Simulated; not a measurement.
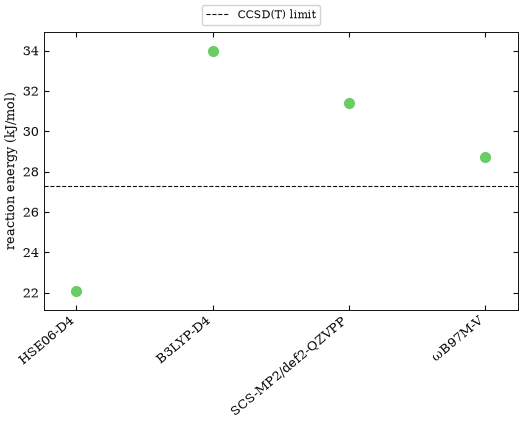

Electronic reaction energy of CH₂F₄Sn ([F][SnH2][C](F)(F)F) + H₂ ([H][H]) → CH₃F₃Sn (F[C](F)(F)[SnH3]) + HF (F) (SMILES in brackets) at several levels (functionals in def2-TZVPP unless a basis is named), isolated molecules at PBE0-D4 triple-zeta geometries, minima by their frequencies, no zero-point or thermal terms. The line is frozen-core CCSD(T) at the basis limit (MP2 extrapolated from triple and quadruple zeta, plus CCSD(T) less MP2 in a smaller set). The distance of SCS-MP2/def2-QZVPP to the limit includes basis error. Core potentials past Kr. The limit lies 7.6 kJ/mol from CCSD(T)/def2-TZVPP, so the line itself is uncertain by a part of that.

> What do zero-point energy and temperature add?

Zero-point change 10.3 kJ/mol; at 298.15 K and 1 bar the CCSD(T) limit plus thermal terms gives an enthalpy of reaction of 35.4 and a free energy of 33.1 kJ/mol (harmonic PBE0-D4 modes, ideal gas).

> Which level comes closest to the line (CCSD(T) limit), and which misses most?

Closest ωB97M-V (28.7 kJ/mol), against 27.3 kJ/mol; farthest B3LYP-D4 (34.0 kJ/mol).

Known limits of this run: outer-core shells are correlated without core-valence functions, which makes the correlated values less sure; spin-orbit coupling is left out, and with Sn it can shift these values.
